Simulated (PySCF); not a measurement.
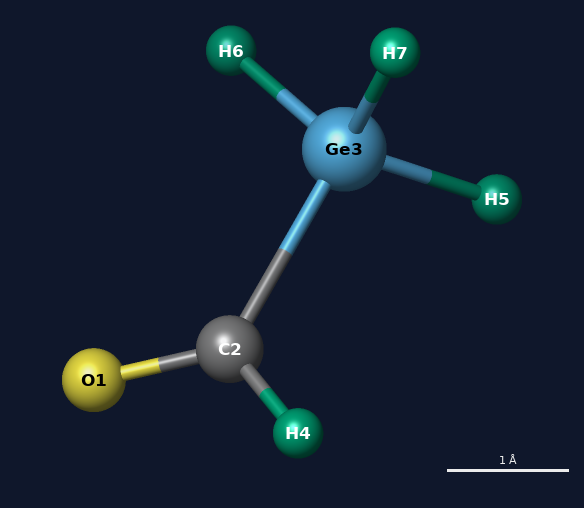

Orthographic view with a scale bar. Computed geometry: PBE0-D4/def2-TZVP optimisation. No frequency run is at hand to confirm it as a minimum.

Write Cartesian coordinates in Å in the frame of the picture: x to the right, y up, z towards the viewer, origin at the mean of the atomic positions.

```xyz
7
CH4GeO
O   -1.70  -1.24   0.04
C   -0.57  -0.98   0.36
Ge   0.38   0.68  -0.25
H    0.00  -1.68   1.02
H    1.65   0.26  -1.02
H   -0.56   1.49  -1.14
H    0.80   1.48   0.99
```

The PBE0-D4/def2-TZVP run behind this (7 atoms in its input) took 63 s (wall time) on 2 threads of virtual AMD Turin. The host was shared, so the time is rough.
